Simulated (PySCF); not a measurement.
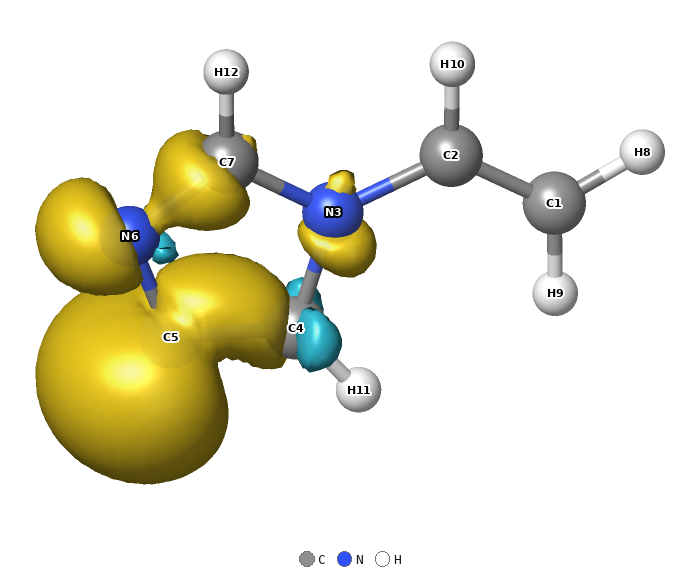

Figure 1: C₅H₅N₂ (SMILES C=Cn1c[c]nc1) (doublet). Isosurfaces of the spin density (α minus β) at +0.02 (yellow) and −0.02 e/Å³ (cyan), seen at a tilt.

Geometry: GFN2-xTB.

Computed with UKS B3LYP, pcH-1 on C H N, non-relativistic, mean-field spin-orbit, GIAO in PySCF.

```tsv
atom	x (Å)	y (Å)	z (Å)
C	-1.9370	0.5314	-0.3818
C	-1.0351	-0.0358	0.4048
N	0.3235	-0.1320	0.1434
C	1.0345	0.3247	-0.9588
C	2.3174	-0.0272	-0.7080
N	2.4464	-0.6613	0.4575
C	1.2453	-0.7201	0.9625
H	-2.9716	0.5589	-0.0952
H	-1.6850	0.9826	-1.3245
H	-1.3109	-0.4845	1.3507
H	0.5793	0.8335	-1.7794
H	0.9944	-1.1709	1.9027
```

Question: Describe the spin distribution.

Answer: The unpaired spin (1 electron) lies mostly on C5 (about 0.8) and N6 (about 0.1), in electrons by Hirshfeld's partition.

Cost: the PySCF run behind this (12 atoms in its input) took 36 s (wall time) on one thread of Arm Neoverse V2, with a peak memory of 0.82 GiB. The host was shared with other jobs.
